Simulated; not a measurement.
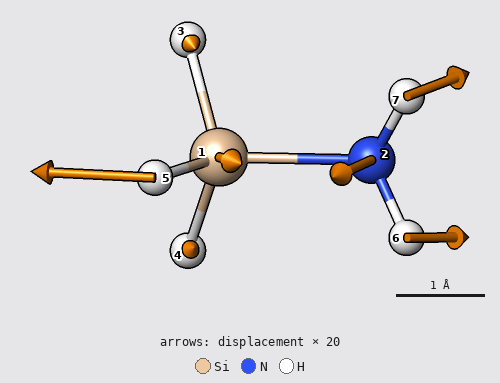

This is a relaxation of SiNH$_{5}$. The starting structure is drawn; orange arrows show the displacements, 20 times their true length. The two geometries are superimposed by the best rigid fit.

A ball-and-stick model, seen at a tilt.

The calculation used an electronic-structure code, RKS PBE0-D4/def2-TZVP.

The input:
```yaml
crystal:
  periodic: [false, false, false]
  atoms:
    - {symbol: Si, position_ang: [0.154981, 0.312423, 1.106592]}
    - {symbol: N, position_ang: [-0.621575, -0.413781, -0.285925]}
    - {symbol: H, position_ang: [1.483199, -0.328740, 1.243288]}
    - {symbol: H, position_ang: [0.278812, 1.761225, 0.824469]}
    - {symbol: H, position_ang: [-0.606230, 0.127263, 2.372355]}
    - {symbol: H, position_ang: [-1.514074, -0.017844, -0.552573]}
    - {symbol: H, position_ang: [-0.709371, -1.421969, -0.269324]}
basis:
  gaussian: {orbitals: def2-TZVP}
hamiltonian: {xc: pbe0, dispersion: d4}
relax: {f_tol: 0.005, max_steps: 200}
```

Launched with:
```bash
dft run in.yaml --threads 4 --pin off --events-out ev --progress --plain --max-ram 9574MiB
```

> What did the optimiser do to the structure, and how much energy did it gain?

After 5 geometry steps the energy has fallen by 0.021 eV. The largest force component goes from 0.65 to 0.0049 eV/Å. The atom that moves furthest after the best rigid fit is H5 (0.075 Å). Largest moves by element: H 0.075 Å, N 0.058 Å, Si 0.026 Å. Near-neighbour distances that change, for instance: Si1–N2 1.752 → 1.720 Å, Si1–H5 1.489 → 1.494 Å, N2–H6 1.012 → 1.007 Å, Si1–H3 1.481 → 1.486 Å. Among the angles between lasting bonds that change: Si1–N2–H6 116.0° → 119.6°, N2–Si1–H5 113.4° → 116.0°, H6–N2–H7 108.5° → 110.6°.

Timing: the PBE0-D4/def2-TZVP relaxation behind this (7 atoms in its input) took 1.9 s of wall time on 4 threads of AMD EPYC 9R45. The host was shared, and the program was a development build.
